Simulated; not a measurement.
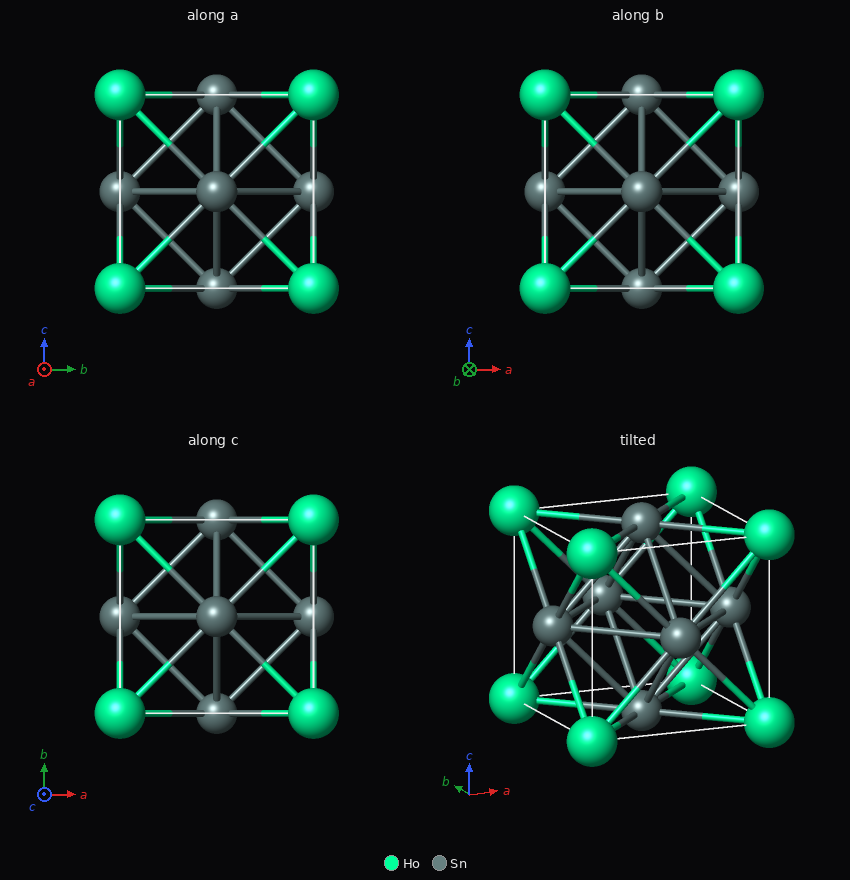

We look at a ball-and-stick model of the crystal along the a axis, along the b axis, along the c axis and slightly off an axis. The conventional unit cell is drawn as a box.

Lattice parameters: a = 4.6530 Å, b = 4.6530 Å, c = 4.6530 Å, α = 90.000°, β = 90.000°, γ = 90.000°.

**Reconstruct the structure as a CIF with its space group and independent sites.**

```cif
data_structure
_symmetry_space_group_name_H-M 'P m -3 m'
_symmetry_Int_Tables_number 221
_cell_length_a 4.6530
_cell_length_b 4.6530
_cell_length_c 4.6530
_cell_angle_alpha 90.000
_cell_angle_beta 90.000
_cell_angle_gamma 90.000
_cell_volume 100.74
loop_
_atom_site_label
_atom_site_type_symbol
_atom_site_symmetry_multiplicity
_atom_site_Wyckoff_symbol
_atom_site_fract_x
_atom_site_fract_y
_atom_site_fract_z
_atom_site_occupancy
Ho1 Ho 1 a 0.0000 0.0000 0.0000 1
Sn1 Sn 3 c 0.0000 0.5000 0.5000 1
```

Origin of the cell: a structure type known for this compound. Earlier steps of the study, as a rule a relaxation of our own, may have changed the cell and positions, so they can lie some per cent off the listed ones. It went into a calculation with the program.

Cost: the LDA+U single point behind this (4 atoms in its input) needed 12 s on 4 threads of Arm Neoverse V1, with a peak memory of 0.65 GiB. Launch command: `dft run input.yaml --threads 4 --pin off --max-ram 9216MiB --backend cpu --events-out ev --progress --plain --runs-dir out`. The host was shared with other jobs. The program was a development build.
